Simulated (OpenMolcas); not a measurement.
How methods differ on GaH3 (SMILES [GaH3])

GaH3 has 4 atoms, charge 0, and is taken as a singlet. As SMILES, `[GaH3]`. Geometry: relaxed at PBE0-D4/def2-TZVP.

Quantity: the electronic atomisation energy, in eV. The values are calculated. Electronic energies at fixed atoms, without zero-point motion or spin-orbit coupling.

```csv
level,kind,program,value (eV),CPU time (all runs)
BLYP/def2-TZVPPD,GGA,OpenMolcas,8.26,51 s
PBE/def2-TZVPPD,GGA,OpenMolcas,8.24,45 s
revPBE/def2-TZVPPD,GGA,OpenMolcas,8.10,42 s
M06-L/def2-TZVPPD,meta-GGA,OpenMolcas,8.51,63 s
TPSS/def2-TZVPPD,meta-GGA,OpenMolcas,8.87,56 s
r2SCAN/def2-TZVPPD,meta-GGA,OpenMolcas,8.60,70 s
BHLYP/def2-TZVPPD,global hybrid,OpenMolcas,8.48,41 s
PBE0/def2-TZVPPD,global hybrid,OpenMolcas,8.33,40 s
```

All-electron rows without a relativistic Hamiltonian named are non-relativistic. The values span 8.10 to 8.87 eV. CPU times are rough (shared hosts): they show what a rung costs within a factor of a few.

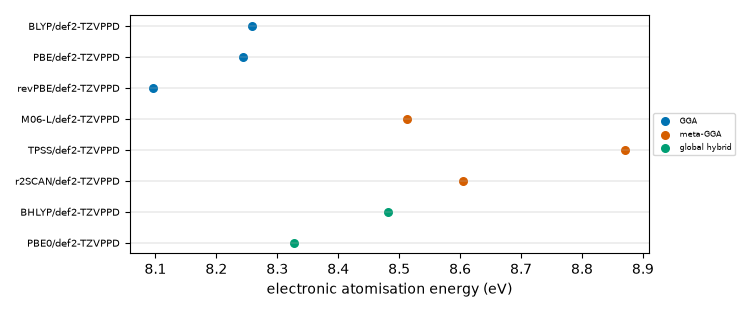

The values of the table, level by level.

Hardware for the timed runs behind this: one thread of Intel Xeon Platinum 8259CL (Skylake/Cascade Lake). The machines were shared with other jobs.
